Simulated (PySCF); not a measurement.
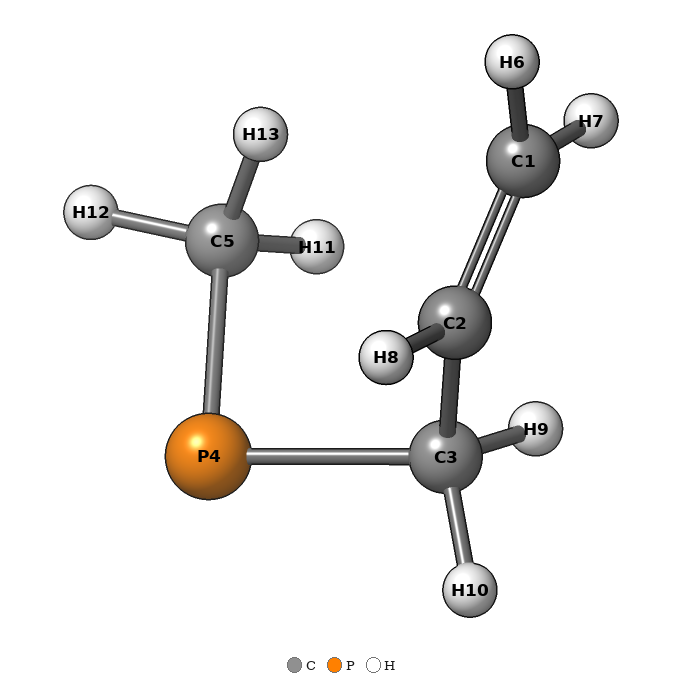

Charge −1, singlet. Computed geometry: GFN2-xTB optimisation. No frequency run is at hand to confirm it as a minimum. Level of theory: delta-SCF UKS SCAN, pcX-2 on the ionised atom, pcseg-1 elsewhere, spin-free X2C (PySCF 2.14.0).

Give the core-electron binding energies (to vacuum; p and d levels without spin–orbit splitting) of C1 1s, C2 1s, C3 1s, P4 1s, P4 2p, C5 1s.

```tsv
atom	level	binding energy (eV)
C1	1s	284.5
C2	1s	285.1
C3	1s	285.2
P4	1s	2142.1
P4	2p	128.8
C5	1s	285.0
```

The geometry is semi-empirical. Around P such bond lengths and angles can be off by a tenth of an ångström or more and by several degrees, and values that hang on the shape move with them.

The PySCF run behind this (13 atoms in its input) took 61 s of wall time on one thread of Arm Neoverse V2, with a peak memory of 0.58 GiB. The host was shared, so the time is rough.
